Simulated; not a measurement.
**Molecular dynamics of CH₇Al (part 1 of 4)**

CH₇Al, computed with RKS r2SCAN/def2-SVP.

It belongs to a series of runs on one base structure; here: dynamics from the highest image of the converged band. Figures and captions count atoms from 1; the log counts them from 0 in places.

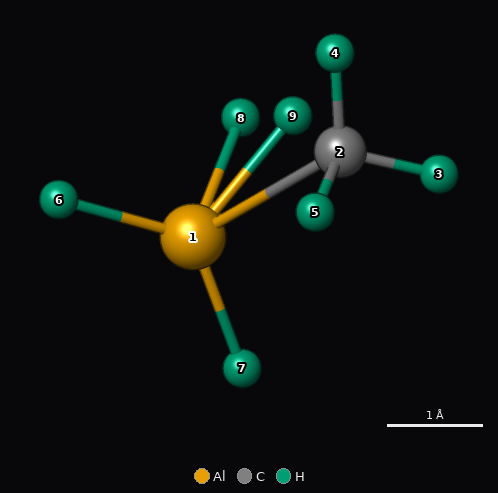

The starting structure (ball-and-stick view, seen at a tilt; atoms are numbered from 1 in the order of the input). Sticks mark near contacts. Bond lengths as drawn: Al–C 2.14 Å, Al–H 1.58 to 1.74 Å and C–H 1.10 to 1.11 Å.

## Input file
```yaml
crystal:
  periodic: [false, false, false]
  atoms:
    - { symbol: Al, position_ang: [-0.044592, -0.289239, 0.084738] }
    - { symbol: C, position_ang: [-0.026864, -0.074084, 2.215862] }
    - { symbol: H, position_ang: [-0.989101, -0.160175, 2.742318] }
    - { symbol: H, position_ang: [0.774148, -0.485989, 2.848107] }
    - { symbol: H, position_ang: [0.191969, 1.006965, 2.121101] }
    - { symbol: H, position_ang: [1.407386, -0.048545, -0.490287] }
    - { symbol: H, position_ang: [-1.44502, 0.193096, -0.465769] }
    - { symbol: H, position_ang: [-0.182902, -1.966569, 0.54179] }
    - { symbol: H, position_ang: [-0.113224, -1.319161, 1.387838] }
basis:
  gaussian: { orbitals: def2-SVP }
hamiltonian:
  xc: r2scan
md:
  timestep: 0.5
  n_steps: 200
  ensemble: nve
  temperature: 100.0
  initial_velocities: maxwell_boltzmann
  seed: 6744
```

Machine: 1 thread of Arm Neoverse V1, 24 GiB of memory available, shared host.

Command:
```bash
dft run input.yaml --threads 1 --pin off --max-ram 2048MiB --backend cpu --events-out ev --progress --plain --runs-dir out
```

## The program's output
```
Engine: dft, aarch64-unknown-linux-gnu
Functional definition: r2SCAN
  parameter k0 = 0.174
  parameter k1 = 0.065
  parameter a1 = 4.9479
  exchange = r2scan_x(k0 = k0, k1 = k1, a1 = a1)
  correlation = r2scan_c
757 factors; their error is unknown
mean field evaluation 1: about -7736.1586 eV, gradient 4.6e1 eV
mean field evaluation 2: about -7729.7039 eV, gradient 6.2e1 eV
mean field evaluation 4: about -7741.5296 eV, gradient 1.4e0 eV
mean field evaluation 8: about -7741.5051 eV, gradient 1.7e-1 eV
mean field -7741.50516994 eV, -284.4950676147 hartree, gradient 5.8e-5 eV, S^2 0.000000; 0 other end points of the search recorded, 0 dependent functions left out
the calculation of the forces begins
reference -7741.50518115 eV, -284.4950680267 hartree; 13, 13 occupied and 54, 54 virtual orbitals, 757 factors
md step     0: t =     0.00 fs  T =   100.0 K  F+E_penalty+E_count = -7741.50516994 eV  E_kin = 0.090482 eV  conserved = -7741.41468794 eV  (23 SCF iters)
these checks for a lower state are left out or cut short: starts, cluster_reference, orbital_swaps, neighbouring_geometries, increment
757 factors; their error is unknown
mean field evaluation 16: about -7741.5362 eV, gradient 5.7e-1 eV
mean field -7741.50355457 eV, -284.4950082508 hartree, gradient 2.4e-5 eV, S^2 0.000000; 0 other end points of the search recorded, 0 dependent functions left out
the calculation of the forces begins
reference -7741.50356578 eV, -284.4950086627 hartree; 13, 13 occupied and 54, 54 virtual orbitals, 757 factors
md step     1: t =     0.50 fs  T =    98.2 K  F+E_penalty+E_count = -7741.50355457 eV  E_kin = 0.088894 eV  conserved = -7741.41466081 eV  (27 SCF iters)
[... from here on the SCF iterations and repeated set-up lines of each step are left out, up to the last step ...]
md step     2: t =     1.00 fs  T =    93.7 K  F+E_penalty+E_count = -7741.49934468 eV  E_kin = 0.084751 eV  conserved = -7741.41459356 eV  (27 SCF iters)
md step     3: t =     1.50 fs  T =    87.4 K  F+E_penalty+E_count = -7741.49359420 eV  E_kin = 0.079090 eV  conserved = -7741.41450377 eV  (27 SCF iters)
md step     4: t =     2.00 fs  T =    81.0 K  F+E_penalty+E_count = -7741.48770969 eV  E_kin = 0.073294 eV  conserved = -7741.41441563 eV  (27 SCF iters)
md step     5: t =     2.50 fs  T =    75.9 K  F+E_penalty+E_count = -7741.48306847 eV  E_kin = 0.068716 eV  conserved = -7741.41435251 eV  (28 SCF iters)
md step     6: t =     3.00 fs  T =    73.3 K  F+E_penalty+E_count = -7741.48066318 eV  E_kin = 0.066337 eV  conserved = -7741.41432618 eV  (28 SCF iters)
md step     7: t =     3.50 fs  T =    73.6 K  F+E_penalty+E_count = -7741.48091823 eV  E_kin = 0.066585 eV  conserved = -7741.41433327 eV  (28 SCF iters)
md step     8: t =     4.00 fs  T =    76.7 K  F+E_penalty+E_count = -7741.48373973 eV  E_kin = 0.069382 eV  conserved = -7741.41435813 eV  (28 SCF iters)
md step     9: t =     4.50 fs  T =    82.2 K  F+E_penalty+E_count = -7741.48875489 eV  E_kin = 0.074374 eV  conserved = -7741.41438100 eV  (28 SCF iters)
md step    10: t =     5.00 fs  T =    89.8 K  F+E_penalty+E_count = -7741.49561837 eV  E_kin = 0.081232 eV  conserved = -7741.41438652 eV  (29 SCF iters)
md step    11: t =     5.50 fs  T =    99.3 K  F+E_penalty+E_count = -7741.50425572 eV  E_kin = 0.089887 eV  conserved = -7741.41436853 eV  (28 SCF iters)
md step    12: t =     6.00 fs  T =   111.2 K  F+E_penalty+E_count = -7741.51496589 eV  E_kin = 0.100635 eV  conserved = -7741.41433091 eV  (28 SCF iters)
md step    13: t =     6.50 fs  T =   126.1 K  F+E_penalty+E_count = -7741.52836940 eV  E_kin = 0.114084 eV  conserved = -7741.41428507 eV  (28 SCF iters)
md step    14: t =     7.00 fs  T =   144.8 K  F+E_penalty+E_count = -7741.54523790 eV  E_kin = 0.130991 eV  conserved = -7741.41424657 eV  (28 SCF iters)
md step    15: t =     7.50 fs  T =   168.0 K  F+E_penalty+E_count = -7741.56625842 eV  E_kin = 0.152025 eV  conserved = -7741.41423304 eV  (28 SCF iters)
md step    16: t =     8.00 fs  T =   196.2 K  F+E_penalty+E_count = -7741.59177664 eV  E_kin = 0.177515 eV  conserved = -7741.41426116 eV  (24 SCF iters)
md step    17: t =     8.50 fs  T =   229.0 K  F+E_penalty+E_count = -7741.62155580 eV  E_kin = 0.207209 eV  conserved = -7741.41434674 eV  (28 SCF iters)
md step    18: t =     9.00 fs  T =   265.3 K  F+E_penalty+E_count = -7741.65456998 eV  E_kin = 0.240068 eV  conserved = -7741.41450182 eV  (27 SCF iters)
md step    19: t =     9.50 fs  T =   303.0 K  F+E_penalty+E_count = -7741.68886777 eV  E_kin = 0.274136 eV  conserved = -7741.41473168 eV  (27 SCF iters)
md step    20: t =    10.00 fs  T =   338.8 K  F+E_penalty+E_count = -7741.72156632 eV  E_kin = 0.306544 eV  conserved = -7741.41502245 eV  (27 SCF iters)
md step    21: t =    10.50 fs  T =   368.9 K  F+E_penalty+E_count = -7741.74914000 eV  E_kin = 0.333816 eV  conserved = -7741.41532387 eV  (26 SCF iters)
md step    22: t =    11.00 fs  T =   389.8 K  F+E_penalty+E_count = -7741.76824191 eV  E_kin = 0.352707 eV  conserved = -7741.41553480 eV  (26 SCF iters)
md step    23: t =    11.50 fs  T =   399.8 K  F+E_penalty+E_count = -7741.77724323 eV  E_kin = 0.361736 eV  conserved = -7741.41550735 eV  (26 SCF iters)
md step    24: t =    12.00 fs  T =   401.4 K  F+E_penalty+E_count = -7741.77830162 eV  E_kin = 0.363177 eV  conserved = -7741.41512488 eV  (26 SCF iters)
md step    25: t =    12.50 fs  T =   402.7 K  F+E_penalty+E_count = -7741.77880950 eV  E_kin = 0.364377 eV  conserved = -7741.41443253 eV  (26 SCF iters)
md step    26: t =    13.00 fs  T =   416.2 K  F+E_penalty+E_count = -7741.79034033 eV  E_kin = 0.376608 eV  conserved = -7741.41373214 eV  (26 SCF iters)
md step    27: t =    13.50 fs  T =   453.7 K  F+E_penalty+E_count = -7741.82394780 eV  E_kin = 0.410484 eV  conserved = -7741.41346419 eV  (26 SCF iters)
md step    28: t =    14.00 fs  T =   519.3 K  F+E_penalty+E_count = -7741.88372363 eV  E_kin = 0.469851 eV  conserved = -7741.41387261 eV  (26 SCF iters)
md step    29: t =    14.50 fs  T =   606.3 K  F+E_penalty+E_count = -7741.96336200 eV  E_kin = 0.548590 eV  conserved = -7741.41477195 eV  (27 SCF iters)
md step    30: t =    15.00 fs  T =   699.8 K  F+E_penalty+E_count = -7742.04891247 eV  E_kin = 0.633217 eV  conserved = -7741.41569535 eV  (27 SCF iters)
md step    31: t =    15.50 fs  T =   784.0 K  F+E_penalty+E_count = -7742.12566670 eV  E_kin = 0.709412 eV  conserved = -7741.41625471 eV  (27 SCF iters)
md step    32: t =    16.00 fs  T =   848.5 K  F+E_penalty+E_count = -7742.18409837 eV  E_kin = 0.767754 eV  conserved = -7741.41634445 eV  (27 SCF iters)
md step    33: t =    16.50 fs  T =   890.5 K  F+E_penalty+E_count = -7742.22179026 eV  E_kin = 0.805708 eV  conserved = -7741.41608182 eV  (27 SCF iters)
md step    34: t =    17.00 fs  T =   913.2 K  F+E_penalty+E_count = -7742.24195264 eV  E_kin = 0.826297 eV  conserved = -7741.41565575 eV  (27 SCF iters)
md step    35: t =    17.50 fs  T =   923.3 K  F+E_penalty+E_count = -7742.25068063 eV  E_kin = 0.835465 eV  conserved = -7741.41521605 eV  (24 SCF iters)
md step    36: t =    18.00 fs  T =   928.1 K  F+E_penalty+E_count = -7742.25461846 eV  E_kin = 0.839774 eV  conserved = -7741.41484418 eV  (27 SCF iters)
md step    37: t =    18.50 fs  T =   933.9 K  F+E_penalty+E_count = -7742.25958361 eV  E_kin = 0.845014 eV  conserved = -7741.41456958 eV  (26 SCF iters)
md step    38: t =    19.00 fs  T =   945.6 K  F+E_penalty+E_count = -7742.26998164 eV  E_kin = 0.855586 eV  conserved = -7741.41439594 eV  (26 SCF iters)
md step    39: t =    19.50 fs  T =   966.3 K  F+E_penalty+E_count = -7742.28865068 eV  E_kin = 0.874330 eV  conserved = -7741.41432042 eV  (26 SCF iters)
md step    40: t =    20.00 fs  T =   997.4 K  F+E_penalty+E_count = -7742.31684605 eV  E_kin = 0.902502 eV  conserved = -7741.41434411 eV  (26 SCF iters)
md step    41: t =    20.50 fs  T =  1038.6 K  F+E_penalty+E_count = -7742.35420464 eV  E_kin = 0.939730 eV  conserved = -7741.41447420 eV  (26 SCF iters)
md step    42: t =    21.00 fs  T =  1087.4 K  F+E_penalty+E_count = -7742.39865408 eV  E_kin = 0.983934 eV  conserved = -7741.41471981 eV  (26 SCF iters)
md step    43: t =    21.50 fs  T =  1139.7 K  F+E_penalty+E_count = -7742.44632299 eV  E_kin = 1.031243 eV  conserved = -7741.41508014 eV  (26 SCF iters)
md step    44: t =    22.00 fs  T =  1189.3 K  F+E_penalty+E_count = -7742.49164645 eV  E_kin = 1.076127 eV  conserved = -7741.41551935 eV  (26 SCF iters)
md step    45: t =    22.50 fs  T =  1229.0 K  F+E_penalty+E_count = -7742.52799497 eV  E_kin = 1.112044 eV  conserved = -7741.41595101 eV  (26 SCF iters)
md step    46: t =    23.00 fs  T =  1252.1 K  F+E_penalty+E_count = -7742.54910945 eV  E_kin = 1.132891 eV  conserved = -7741.41621850 eV  (27 SCF iters)
md step    47: t =    23.50 fs  T =  1254.8 K  F+E_penalty+E_count = -7742.55148034 eV  E_kin = 1.135342 eV  conserved = -7741.41613794 eV  (26 SCF iters)
md step    48: t =    24.00 fs  T =  1239.4 K  F+E_penalty+E_count = -7742.53701206 eV  E_kin = 1.121400 eV  conserved = -7741.41561178 eV  (26 SCF iters)
md step    49: t =    24.50 fs  T =  1215.0 K  F+E_penalty+E_count = -7742.51417690 eV  E_kin = 1.099379 eV  conserved = -7741.41479838 eV  (26 SCF iters)
md step    50: t =    25.00 fs  T =  1195.0 K  F+E_penalty+E_count = -7742.49540845 eV  E_kin = 1.081284 eV  conserved = -7741.41412434 eV  (27 SCF iters)
md step    51: t =    25.50 fs  T =  1190.0 K  F+E_penalty+E_count = -7742.49076175 eV  E_kin = 1.076740 eV  conserved = -7741.41402194 eV  (26 SCF iters)
md step    52: t =    26.00 fs  T =  1201.5 K  F+E_penalty+E_count = -7742.50170674 eV  E_kin = 1.087146 eV  conserved = -7741.41456106 eV  (26 SCF iters)
md step    53: t =    26.50 fs  T =  1221.0 K  F+E_penalty+E_count = -7742.52015163 eV  E_kin = 1.104768 eV  conserved = -7741.41538316 eV  (26 SCF iters)
md step    54: t =    27.00 fs  T =  1235.1 K  F+E_penalty+E_count = -7742.53358958 eV  E_kin = 1.117569 eV  conserved = -7741.41602104 eV  (24 SCF iters)
md step    55: t =    27.50 fs  T =  1233.1 K  F+E_penalty+E_count = -7742.53196298 eV  E_kin = 1.115732 eV  conserved = -7741.41623111 eV  (26 SCF iters)
md step    56: t =    28.00 fs  T =  1210.7 K  F+E_penalty+E_count = -7742.51150374 eV  E_kin = 1.095459 eV  conserved = -7741.41604490 eV  (26 SCF iters)
md step    57: t =    28.50 fs  T =  1170.3 K  F+E_penalty+E_count = -7742.47454407 eV  E_kin = 1.058913 eV  conserved = -7741.41563129 eV  (26 SCF iters)
md step    58: t =    29.00 fs  T =  1118.4 K  F+E_penalty+E_count = -7742.42714474 eV  E_kin = 1.011991 eV  conserved = -7741.41515390 eV  (27 SCF iters)
md step    59: t =    29.50 fs  T =  1063.1 K  F+E_penalty+E_count = -7742.37660430 eV  E_kin = 0.961888 eV  conserved = -7741.41471653 eV  (27 SCF iters)
md step    60: t =    30.00 fs  T =  1011.7 K  F+E_penalty+E_count = -7742.32977101 eV  E_kin = 0.915401 eV  conserved = -7741.41436961 eV  (27 SCF iters)
md step    61: t =    30.50 fs  T =   970.4 K  F+E_penalty+E_count = -7742.29214464 eV  E_kin = 0.878007 eV  conserved = -7741.41413717 eV  (27 SCF iters)
md step    62: t =    31.00 fs  T =   943.1 K  F+E_penalty+E_count = -7742.26741395 eV  E_kin = 0.853378 eV  conserved = -7741.41403601 eV  (26 SCF iters)
md step    63: t =    31.50 fs  T =   931.7 K  F+E_penalty+E_count = -7742.25714321 eV  E_kin = 0.843058 eV  conserved = -7741.41408500 eV  (26 SCF iters)
md step    64: t =    32.00 fs  T =   935.2 K  F+E_penalty+E_count = -7742.26047981 eV  E_kin = 0.846178 eV  conserved = -7741.41430184 eV  (27 SCF iters)
md step    65: t =    32.50 fs  T =   949.6 K  F+E_penalty+E_count = -7742.27393734 eV  E_kin = 0.859250 eV  conserved = -7741.41468710 eV  (26 SCF iters)
md step    66: t =    33.00 fs  T =   968.5 K  F+E_penalty+E_count = -7742.29149010 eV  E_kin = 0.876291 eV  conserved = -7741.41519924 eV  (25 SCF iters)
md step    67: t =    33.50 fs  T =   983.2 K  F+E_penalty+E_count = -7742.30536535 eV  E_kin = 0.889643 eV  conserved = -7741.41572241 eV  (25 SCF iters)
md step    68: t =    34.00 fs  T =   985.7 K  F+E_penalty+E_count = -7742.30796957 eV  E_kin = 0.891917 eV  conserved = -7741.41605272 eV  (25 SCF iters)
md step    69: t =    34.50 fs  T =   971.5 K  F+E_penalty+E_count = -7742.29503022 eV  E_kin = 0.879072 eV  conserved = -7741.41595860 eV  (25 SCF iters)
md step    70: t =    35.00 fs  T =   943.4 K  F+E_penalty+E_count = -7742.26894545 eV  E_kin = 0.853609 eV  conserved = -7741.41533674 eV  (25 SCF iters)
md step    71: t =    35.50 fs  T =   912.4 K  F+E_penalty+E_count = -7742.23995942 eV  E_kin = 0.825555 eV  conserved = -7741.41440406 eV  (25 SCF iters)
md step    72: t =    36.00 fs  T =   894.0 K  F+E_penalty+E_count = -7742.22256404 eV  E_kin = 0.808877 eV  conserved = -7741.41368700 eV  (26 SCF iters)
md step    73: t =    36.50 fs  T =   899.6 K  F+E_penalty+E_count = -7742.22761401 eV  E_kin = 0.813956 eV  conserved = -7741.41365834 eV  (24 SCF iters)
md step    74: t =    37.00 fs  T =   929.6 K  F+E_penalty+E_count = -7742.25546085 eV  E_kin = 0.841142 eV  conserved = -7741.41431908 eV  (26 SCF iters)
md step    75: t =    37.50 fs  T =   973.3 K  F+E_penalty+E_count = -7742.29591935 eV  E_kin = 0.880705 eV  conserved = -7741.41521435 eV  (26 SCF iters)
md step    76: t =    38.00 fs  T =  1015.7 K  F+E_penalty+E_count = -7742.33486592 eV  E_kin = 0.919010 eV  conserved = -7741.41585606 eV  (26 SCF iters)
md step    77: t =    38.50 fs  T =  1045.0 K  F+E_penalty+E_count = -7742.36159339 eV  E_kin = 0.945542 eV  conserved = -7741.41605118 eV  (26 SCF iters)
md step    78: t =    39.00 fs  T =  1056.8 K  F+E_penalty+E_count = -7742.37207431 eV  E_kin = 0.956188 eV  conserved = -7741.41588597 eV  (27 SCF iters)
md step    79: t =    39.50 fs  T =  1052.7 K  F+E_penalty+E_count = -7742.36804750 eV  E_kin = 0.952510 eV  conserved = -7741.41553712 eV  (27 SCF iters)
md step    80: t =    40.00 fs  T =  1038.2 K  F+E_penalty+E_count = -7742.35448396 eV  E_kin = 0.939341 eV  conserved = -7741.41514329 eV  (27 SCF iters)
md step    81: t =    40.50 fs  T =  1019.7 K  F+E_penalty+E_count = -7742.33740513 eV  E_kin = 0.922626 eV  conserved = -7741.41477864 eV  (27 SCF iters)
md step    82: t =    41.00 fs  T =  1003.6 K  F+E_penalty+E_count = -7742.32258380 eV  E_kin = 0.908103 eV  conserved = -7741.41448083 eV  (27 SCF iters)
md step    83: t =    41.50 fs  T =   995.3 K  F+E_penalty+E_count = -7742.31481788 eV  E_kin = 0.900539 eV  conserved = -7741.41427844 eV  (27 SCF iters)
md step    84: t =    42.00 fs  T =   998.2 K  F+E_penalty+E_count = -7742.31738700 eV  E_kin = 0.903184 eV  conserved = -7741.41420269 eV  (27 SCF iters)
md step    85: t =    42.50 fs  T =  1013.7 K  F+E_penalty+E_count = -7742.33152005 eV  E_kin = 0.917235 eV  conserved = -7741.41428511 eV  (27 SCF iters)
md step    86: t =    43.00 fs  T =  1040.4 K  F+E_penalty+E_count = -7742.35591004 eV  E_kin = 0.941364 eV  conserved = -7741.41454588 eV  (27 SCF iters)
md step    87: t =    43.50 fs  T =  1073.7 K  F+E_penalty+E_count = -7742.38645765 eV  E_kin = 0.971483 eV  conserved = -7741.41497420 eV  (27 SCF iters)
md step    88: t =    44.00 fs  T =  1106.3 K  F+E_penalty+E_count = -7742.41654314 eV  E_kin = 1.001040 eV  conserved = -7741.41550303 eV  (26 SCF iters)
md step    89: t =    44.50 fs  T =  1129.7 K  F+E_penalty+E_count = -7742.43819036 eV  E_kin = 1.022202 eV  conserved = -7741.41598878 eV  (24 SCF iters)
md step    90: t =    45.00 fs  T =  1136.3 K  F+E_penalty+E_count = -7742.44437466 eV  E_kin = 1.028153 eV  conserved = -7741.41622181 eV  (24 SCF iters)
md step    91: t =    45.50 fs  T =  1123.1 K  F+E_penalty+E_count = -7742.43219627 eV  E_kin = 1.016183 eV  conserved = -7741.41601355 eV  (24 SCF iters)
md step    92: t =    46.00 fs  T =  1094.4 K  F+E_penalty+E_count = -7742.40554625 eV  E_kin = 0.990193 eV  conserved = -7741.41535300 eV  (24 SCF iters)
md step    93: t =    46.50 fs  T =  1061.5 K  F+E_penalty+E_count = -7742.37496164 eV  E_kin = 0.960433 eV  conserved = -7741.41452833 eV  (24 SCF iters)
md step    94: t =    47.00 fs  T =  1037.9 K  F+E_penalty+E_count = -7742.35313298 eV  E_kin = 0.939122 eV  conserved = -7741.41401091 eV  (24 SCF iters)
md step    95: t =    47.50 fs  T =  1032.1 K  F+E_penalty+E_count = -7742.34795284 eV  E_kin = 0.933856 eV  conserved = -7741.41409697 eV  (25 SCF iters)
md step    96: t =    48.00 fs  T =  1042.8 K  F+E_penalty+E_count = -7742.35821214 eV  E_kin = 0.943556 eV  conserved = -7741.41465588 eV  (25 SCF iters)
md step    97: t =    48.50 fs  T =  1061.1 K  F+E_penalty+E_count = -7742.37542864 eV  E_kin = 0.960146 eV  conserved = -7741.41528296 eV  (25 SCF iters)
md step    98: t =    49.00 fs  T =  1076.5 K  F+E_penalty+E_count = -7742.38971766 eV  E_kin = 0.974058 eV  conserved = -7741.41565973 eV  (25 SCF iters)
md step    99: t =    49.50 fs  T =  1081.9 K  F+E_penalty+E_count = -7742.39465168 eV  E_kin = 0.978926 eV  conserved = -7741.41572613 eV  (25 SCF iters)
md step   100: t =    50.00 fs  T =  1075.2 K  F+E_penalty+E_count = -7742.38848536 eV  E_kin = 0.972899 eV  conserved = -7741.41558636 eV  (25 SCF iters)
md step   101: t =    50.50 fs  T =  1058.2 K  F+E_penalty+E_count = -7742.37283901 eV  E_kin = 0.957481 eV  conserved = -7741.41535754 eV  (26 SCF iters)
md step   102: t =    51.00 fs  T =  1034.3 K  F+E_penalty+E_count = -7742.35098663 eV  E_kin = 0.935884 eV  conserved = -7741.41510253 eV  (26 SCF iters)
md step   103: t =    51.50 fs  T =  1007.9 K  F+E_penalty+E_count = -7742.32682007 eV  E_kin = 0.911975 eV  conserved = -7741.41484480 eV  (26 SCF iters)
md step   104: t =    52.00 fs  T =   983.4 K  F+E_penalty+E_count = -7742.30437522 eV  E_kin = 0.889771 eV  conserved = -7741.41460465 eV  (27 SCF iters)
md step   105: t =    52.50 fs  T =   964.9 K  F+E_penalty+E_count = -7742.28743311 eV  E_kin = 0.873016 eV  conserved = -7741.41441707 eV  (27 SCF iters)
```

Timing: the r2SCAN/def2-SVP dynamics run behind this (9 atoms in its input) took 8.5 min on one thread of Arm Neoverse V1. The machine was shared with other jobs. The program was a development build.
